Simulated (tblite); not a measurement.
## C3H3O (charge +1): frequency calculation

- system: C3H3O, charge +1, SMILES C=CC#[O+]
- method: GFN2-xTB harmonic vibrations, gas phase (tblite 0.8.0)

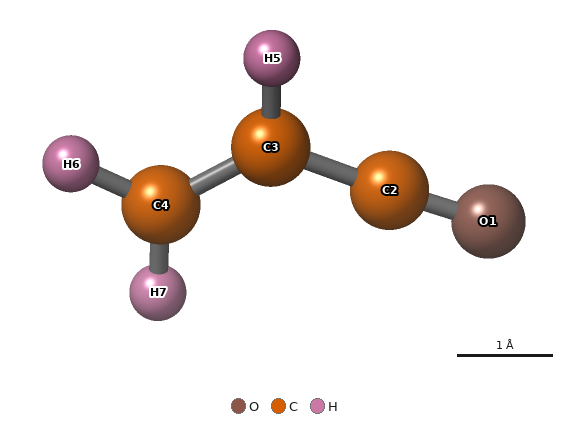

Fig. 1: The input geometry (ball-and-stick view, seen at a tilt; atoms are numbered from 1 in the order of the input). Bond lengths as drawn: C–C 1.35 to 1.37 Å, C–H 1.08 to 1.09 Å and C–O 1.12 Å.

**Input file**
```
{"job": {"kind": "ir", "xc": "GFN2-xTB", "basis": "xTB"}, "charge": 1, "multiplicity": 1}
O      2.116866     1.183741    -0.834451
C      1.540244     0.394607    -0.294193
C      0.882360    -0.614830     0.353253
C     -0.298965    -0.489891     0.989751
H      1.410419    -1.571400     0.313857
H     -0.749331    -1.343915     1.478138
H     -0.837116     0.447349     1.041140
```

The first line tells a small driver script what to run in tblite; the rest is the geometry in Å.

Launch command:
```bash
OMP_NUM_THREADS=1 python <driver script> task.json out
```

**What the program printed**
```
mode    cm-1     km/mol
  1     191.1      1.57
  2     316.4      0.03
  3     602.8      9.78
  4     689.3     32.10
  5     880.5     30.61
  6     920.7      8.99
  7     975.9     53.37
  8    1044.4      3.37
  9    1189.2     11.15
 10    1343.8     61.11
 11    1583.6    120.37
 12    2332.5    871.66
 13    2938.3     78.01
 14    3060.8     41.92
 15    3095.0     37.59
ZPE 126.591  H(298)-E 140.341  G(298)-E 58.056 kJ/mol  S 275.99 J/(mol K)
```

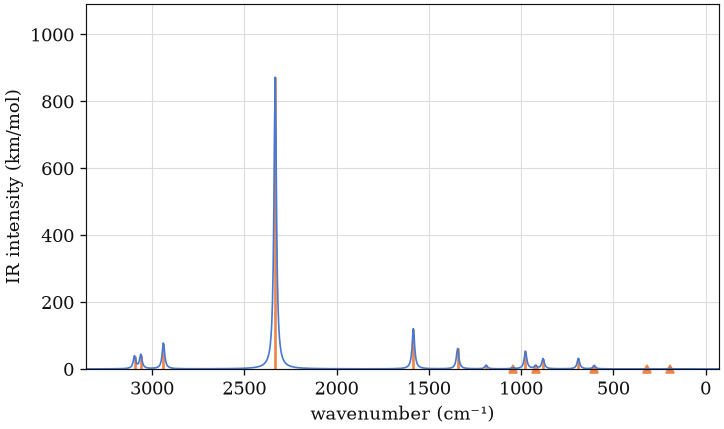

Fig. 2: Harmonic infrared spectrum, unscaled: sticks (degenerate modes added up, dark ones marked on the axis) with a Lorentzian envelope of 16 cm⁻¹ full width, scaled to the tallest stick. 15 modes from 191 to 3095 cm⁻¹, none imaginary. The strongest line is at 2332 cm⁻¹ (872 km/mol). All modes, in cm⁻¹ (km/mol): 191 (1.6), 316 (0.0), 603 (9.8), 689 (32), 880 (31), 921 (9.0), 976 (53), 1044 (3.4), 1189 (11.2), 1344 (61), 1584 (120), 2332 (872), 2938 (78), 3061 (42), 3095 (38).

**Summary**

| quantity | value |
| --- | --- |
| outcome | converged |
| total energy | −312.1342 eV |
| zero-point energy | 30.2560 kcal/mol |
| hardware | 1 CPU thread, shared host |
| peak memory | 0.62 GiB |

The GFN2-xTB harmonic vibrations run behind this (7 atoms in its input) took 0.2 s on one thread of Arm Neoverse N1. The machine was shared with other jobs, which can slow a run.
